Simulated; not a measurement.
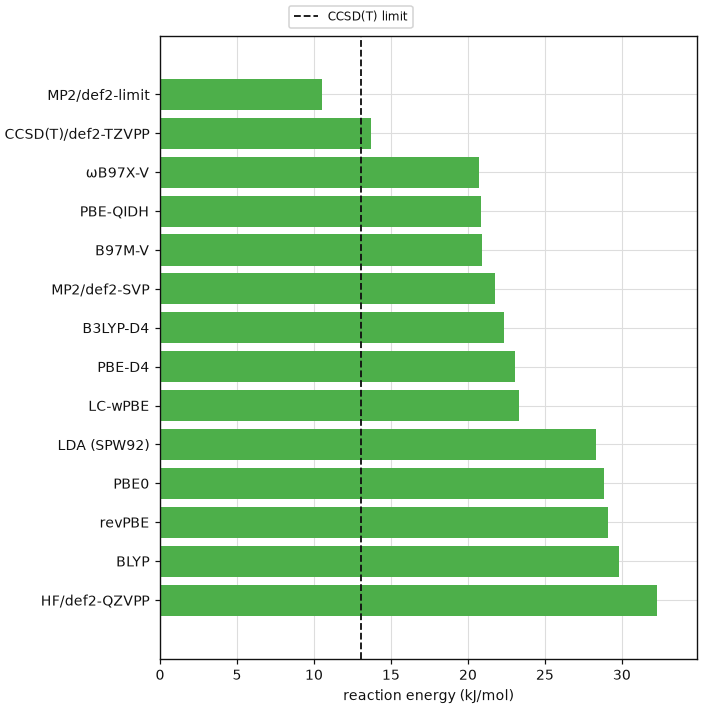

Electronic reaction energy of SnNH₃S ([NH2][Sn][SH]) [singlet] + CH₉NSi₂ (CN([SiH3])[SiH3]) → SnSi₂N₂H₈ ([NH2][Sn][N]([SiH3])[SiH3]) [singlet] + CH₄S (CS) (SMILES in brackets) at several levels (functionals in def2-TZVPP unless a basis is named), isolated molecules at PBE0-D4 triple-zeta geometries, minima by their frequencies, no zero-point or thermal terms. The line is frozen-core CCSD(T) at the basis limit (MP2 extrapolated from triple and quadruple zeta, plus CCSD(T) less MP2 in a smaller set). PBE-QIDH holds a correlation term that converges slowly with the basis, so part of the distance to the limit is basis error. No dispersion term is added to PBE-QIDH, LC-wPBE, PBE0, revPBE and BLYP. The distance of CCSD(T)/def2-TZVPP and MP2/def2-SVP to the limit includes basis error. Core potentials past Kr.

### What range do the values span, the line included?

From 10.5 kJ/mol (MP2/def2-limit) to 32.3 kJ/mol (HF/def2-QZVPP).

### Give the values.

```csv
level,kJ/mol,less CCSD(T) limit
MP2/def2-limit,10.5,−2.6
CCSD(T)/def2-TZVPP,13.7,0.6
ωB97X-V,20.7,7.7
PBE-QIDH,20.9,7.8
B97M-V,20.9,7.9
MP2/def2-SVP,21.8,8.7
B3LYP-D4,22.3,9.2
PBE-D4,23.1,10.0
LC-wPBE,23.4,10.3
LDA (SPW92),28.3,15.2
PBE0,28.8,15.8
revPBE,29.1,16.0
BLYP,29.8,16.7
HF/def2-QZVPP,32.3,19.2
CCSD(T) limit,13.1,0.0
```

Known limits of this run: outer-core shells are correlated without core-valence functions, which makes the correlated values less sure; spin-orbit coupling is left out, and with Sn it can shift these values; one conformer of each flexible molecule.
